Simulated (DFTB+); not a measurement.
# Energy and gradient calculation, with input and output: CH5MoNO3

- system: CH5MoNO3
- method: GFN2-xTB, R-SCC, dispersion built in (DFTB+ 25.1)

The geometry: force field.

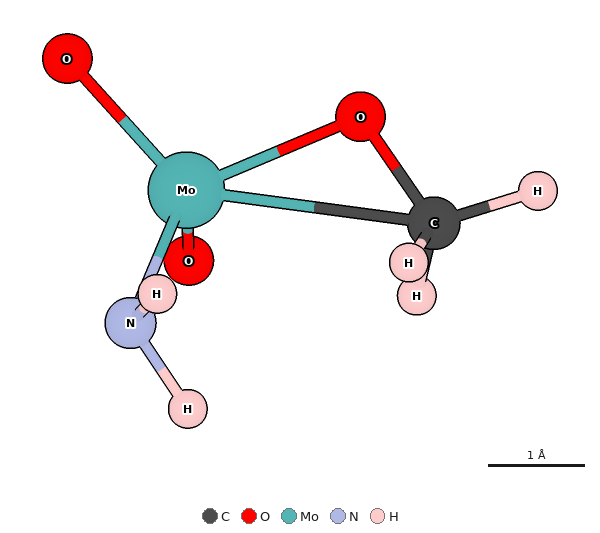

Fig. 1: The input geometry (ball-and-stick view, seen at a tilt). Sticks mark near contacts.

Input file (dftb_in.hsd):
```
Geometry = xyzFormat {
  <<< "input.xyz"
}

Hamiltonian = xTB {
  Method = "GFN2-xTB"
  Filling = Fermi {
    Temperature [K] = 10
  }
}

Analysis {
  PrintForces = Yes
}

Options {
  WriteResultsTag = Yes
}

ParserOptions {
  ParserVersion = 14
}
```

File input.xyz:
```
11

C     -0.258900    -0.020700    -1.599200
O      0.544500     0.972600    -1.057800
Mo     0.224600     0.833100     0.939100
N      0.369300    -1.196900     1.539500
O     -1.348700     1.549900     1.370200
O      1.577600     1.747500     1.815700
H      0.127700    -0.989000    -1.426900
H     -0.354400     0.214100    -2.710100
H     -1.306500     0.126100    -1.103000
H     -0.582900    -1.638700     1.207700
H      1.073200    -1.654900     1.045300
```

Hardware: 1 thread of Intel Xeon @ 2.50GHz (Skylake/Cascade Lake), 32 GiB of memory available, shared host.

Run as:
```bash
dftb+ > output.log
```

What the program printed:
```
|  DFTB+ development version (commit: a23bfb2)

Reading input file 'dftb_in.hsd'
Parser version: 14

--------------------------------------------------------------------------------

Processed input in HSD format written to 'dftb_pin.hsd'

Starting initialization...
--------------------------------------------------------------------------------
OpenMP threads:              1
Chosen random seed:          287068559
Current stacksize:           unlimited
Mode:                        Static calculation
Self consistent charges:     Yes
SCC-tolerance:                 0.100000E-04
Max. scc iterations:                    100
Shell resolved Hubbard:      Yes
Spin polarisation:           No
Nr. of up electrons:            19.000000
Nr. of down electrons:          19.000000
Periodic boundaries:         No
Electronic solver:           Relatively robust
Mixer:                       Broyden mixer
Mixing parameter:                  0.200000
Nr. of chrg. vec. in memory:            100
Max. SCC-cycles:                        100
tblite library version:      0.3.0
-> parametrization:          GFN2-xTB
-> repulsion:                Yes
-> dispersion:               Yes
-> halogen bonding:          No
-> electrostatics:           Yes
   -> isotropic:             Yes
   -> anisotropic:           Yes
   -> third-order:           Yes
Electronic temperature:              0.316682E-04 H      0.861734E-03 eV
Initial charges:             Set automatically (system chrg:   0.000E+00)
Included shells:             C:  s, p
                             O:  s, p
                            Mo:  d, s, p
                             N:  s, p
                             H:  s
Extra options:
                             Mulliken analysis
                             Force calculation
Force type                   original

--------------------------------------------------------------------------------

***  Geometry step: 0

 iSCC Total electronic   Diff electronic      SCC error
    1   -0.20222039E+02    0.00000000E+00    0.34742777E+01
    2   -0.21776002E+02   -0.20222039E+02    0.11833571E+01
    3   -0.21855632E+02   -0.15539634E+01    0.81255714E+00
    4   -0.21942602E+02   -0.79629466E-01    0.37801529E+00
    5   -0.21908701E+02   -0.86970445E-01    0.49589523E+00
    6   -0.21942248E+02    0.33901017E-01    0.11670592E+00
    7   -0.21939990E+02   -0.33547053E-01    0.12855320E+00
    8   -0.21943011E+02    0.22583650E-02    0.60111157E-01
    9   -0.21942062E+02   -0.30209351E-02    0.64327729E-01
   10   -0.21942571E+02    0.94844360E-03    0.69985254E-02
   11   -0.21942528E+02   -0.50850603E-03    0.96235024E-02
   12   -0.21942565E+02    0.42529905E-04    0.38244277E-02
   13   -0.21942603E+02   -0.37190014E-04    0.28637158E-02
   14   -0.21942588E+02   -0.37310949E-04    0.16447917E-02
   15   -0.21942590E+02    0.14670244E-04    0.36628807E-03
   16   -0.21942588E+02   -0.21014671E-05    0.23144548E-03
   17   -0.21942588E+02    0.26193935E-05    0.76394987E-04
   18   -0.21942588E+02   -0.52320754E-06    0.12641333E-04
   19   -0.21942588E+02    0.55944341E-07    0.31607150E-05

Total Energy:                      -21.8495078235 H         -594.5554 eV
Extrapolated to 0K:                -21.8495078235 H         -594.5554 eV
Total Mermin free energy:          -21.8495078235 H         -594.5554 eV
Force related energy:              -21.8495078235 H         -594.5554 eV

--------------------------------------------------------------------------------
--------------------------------------------------------------------------------
SCC                                    +       0.03 ( 81.3%)       0.05 ( 89.3%)
--------------------------------------------------------------------------------
Missing                                +       0.01 ( 18.7%)       0.01 ( 10.7%)
Total                                  =       0.03 (100.0%)       0.06 (100.0%)
--------------------------------------------------------------------------------
```

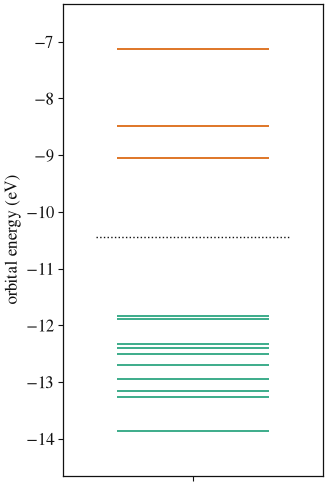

Fig. 2: Orbital energies near the frontier; the dotted line parts filled from empty levels, and levels within 0.02 eV of each other stand side by side. Highest filled −11.84 eV, lowest empty −9.05 eV, 2.79 eV apart.

Summary:

| quantity | value |
| --- | --- |
| outcome | converged |
| Mermin free energy | −21.849508 hartree |
| basis functions | 34 |
| largest force | 4.566 eV/Å |
| HOMO | −11.84 eV |
| LUMO | −9.05 eV |
| dipole moment | 8.90 D |
| peak memory | 0.071 GiB |

Settings noted for this run: electronic_temperature.

Timing: the DFTB+ run behind this (11 atoms in its input) took 0.1 s of wall time on one thread of Intel Xeon Platinum 8259CL (Skylake/Cascade Lake). The machine was shared, so the time is rough.
